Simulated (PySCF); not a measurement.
# Run report: GeB2HO3F5, excited-state calculation

System: GeB2HO3F5.
Method: TDDFT CAM-B3LYP/def2-SVPD, vertical, gas phase, core orbitals frozen in the response (PySCF 2.14.0).

The geometry comes from this level: PBE0-D3(BJ)/def2-SVP.

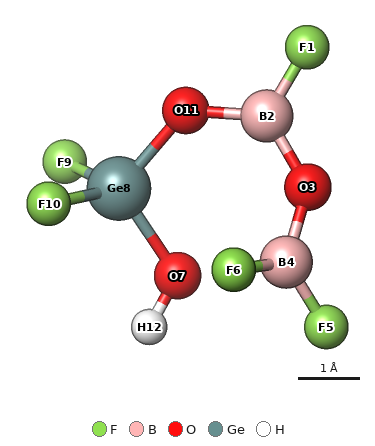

Fig. 1: The input geometry (ball-and-stick view, seen at a tilt; atoms are numbered from 1 in the order of the input). Sticks mark near contacts. Bond lengths as drawn: B–F 1.32 to 1.33 Å, B–O 1.35 to 1.37 Å, F–Ge 1.71 Å, Ge–O 1.74 to 1.75 Å and H–O 0.97 Å.

**The input**
```
{"job": {"kind": "uv", "xc": "CAM-B3LYP", "basis": "def2-SVPD", "nstates": 6, "ntriplets": 2, "ip": true}, "charge": 0, "multiplicity": 1}
F     -0.028282     2.652390    -1.622898
B     -0.031741     1.552454    -0.897913
O     -0.910750     1.453745     0.130113
B     -1.556140     0.404550     0.694563
F     -1.986715     0.476046     1.936073
F     -1.960414    -0.612603    -0.062290
O      0.421909    -0.781258     1.183826
Ge     1.241787    -0.876432    -0.358527
F      2.930398    -1.019785    -0.169097
F      0.756864    -2.253231    -1.242288
O      0.887772     0.592435    -1.212424
H      0.274475    -1.621311     1.637660
```

The first line tells a small driver script what to run in PySCF; the rest is the geometry in Å.

Command:
```bash
OMP_NUM_THREADS=1 python <driver script> task.json out
```

**The program's output**
```
coarse grid: 62288 points
cycle   1  E = -2851.4335708152  dE =  1.105e+00  |g| = 1.450e+00  |ddm| = 6.661e+00
cycle   2  E = -2851.3049619194  dE =  1.286e-01  |g| = 1.792e+00  |ddm| = 7.154e+00
cycle   3  E = -2851.7930949592  dE = -4.881e-01  |g| = 8.978e-02  |ddm| = 3.535e+00
cycle   4  E = -2851.7940213264  dE = -9.264e-04  |g| = 4.879e-02  |ddm| = 1.815e-01
cycle   5  E = -2851.7943931735  dE = -3.718e-04  |g| = 1.111e-02  |ddm| = 6.952e-02
cycle   6  E = -2851.7944141883  dE = -2.101e-05  |g| = 2.586e-03  |ddm| = 2.061e-02
cycle   7  E = -2851.7944151927  dE = -1.004e-06  |g| = 1.244e-03  |ddm| = 4.241e-03
final grid: 132472 points
cycle   8  E = -2851.7945053859  dE =  1.365e-07  |g| = 1.682e-03  |ddm| = 6.698e-03
cycle   9  E = -2851.7945048916  dE =  4.943e-07  |g| = 2.393e-03  |ddm| = 4.197e-03
cycle  10  E = -2851.7945058687  dE = -9.771e-07  |g| = 6.627e-05  |ddm| = 2.391e-03
cycle  11  E = -2851.7945058694  dE = -6.685e-10  |g| = 1.780e-05  |ddm| = 8.530e-05
```

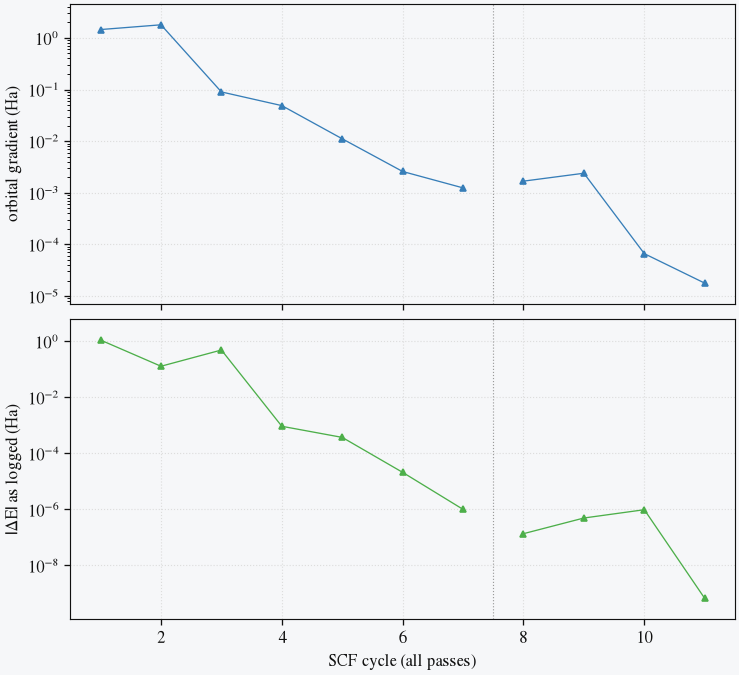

Fig. 2: Convergence of the self-consistent field: orbital gradient and size of the energy change against the SCF cycle. The dotted line marks the change from a coarse to the final integration grid. The first 7 cycles use a coarse grid, the final grid takes over at cycle 8, and the field converges after 11 cycles in all.

```
converged SCF energy = -2851.7945058694

Static polarisability (au): isotropic 59.316, principal 51.023 62.696 64.228

Singlet excitations
state   eV       nm        f      main configurations
  1   8.0478    154.1   0.02674   H-2->L 0.66, H-1->L 0.25
  2   8.4708    146.4   0.03471   H->L 0.77
  3   8.5225    145.5   0.01791   H-1->L 0.48, H-2->L 0.16, H-3->L 0.16
  4   9.1020    136.2   0.05713   H-4->L 0.66, H-3->L 0.16
  5   9.4495    131.2   0.02344   H-7->L 0.36, H-3->L 0.20, H-1->L 0.10
  6   9.5915    129.3   0.04339   H-9->L 0.23, H-7->L 0.19, H-3->L 0.15

Triplet excitations (Tamm-Dancoff, eV): 7.4972 7.9457
Vertical ionisation energy (delta-SCF) = 13.5152 eV
Vertical electron affinity (delta-SCF) = 0.0898 eV
```

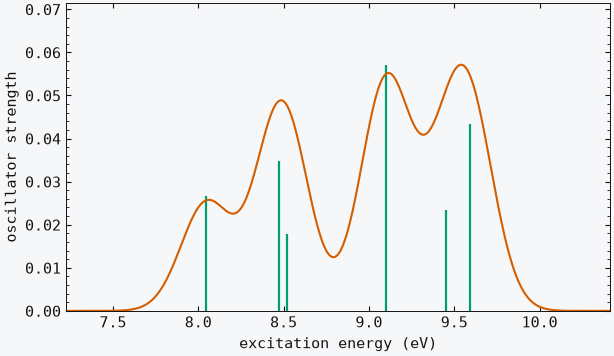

Fig. 3: Computed excitations as sticks (degenerate states added up, dark ones marked on the axis), with a Gaussian envelope of 0.35 eV full width at half maximum, scaled to the tallest. Of the 6 states the lowest lies at 8.05 eV (f = 0.027); the strongest line is at 9.10 eV, or 136 nm (f = 0.057).

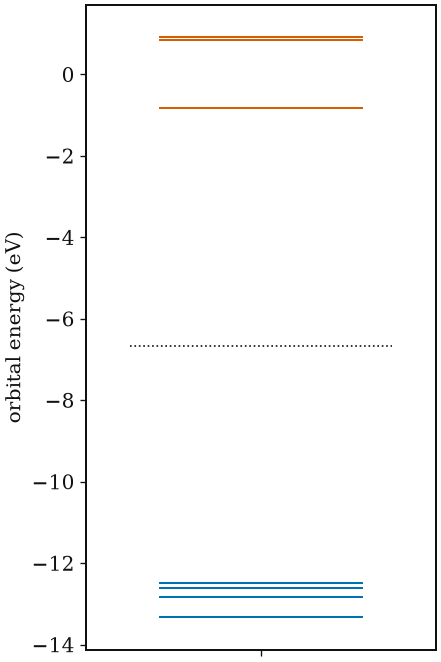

Fig. 4: Orbital energies near the frontier; the dotted line parts filled from empty levels, and levels within 0.02 eV of each other stand side by side. Highest filled −12.50 eV, lowest empty −0.82 eV, 11.68 eV apart.

**Summary**

- outcome: converged
- total energy: −2851.794506 hartree
- HOMO: −12.50 eV
- LUMO: −0.82 eV
- dipole moment: 2.05 D
- mean polarisability: 59.32 a.u.
- vertical ionisation energy: 13.52 eV
- vertical electron affinity: 0.09 eV
- lowest singlet excitation: 8.05 eV
- hardware: 1 CPU thread, shared host
- wall time: 11 min
- peak memory: 1.8 GiB

Spin–orbit coupling is left out, which matters for the heavy atoms.

Hardware used: one thread of Arm Neoverse V1. The machine was shared with other jobs.
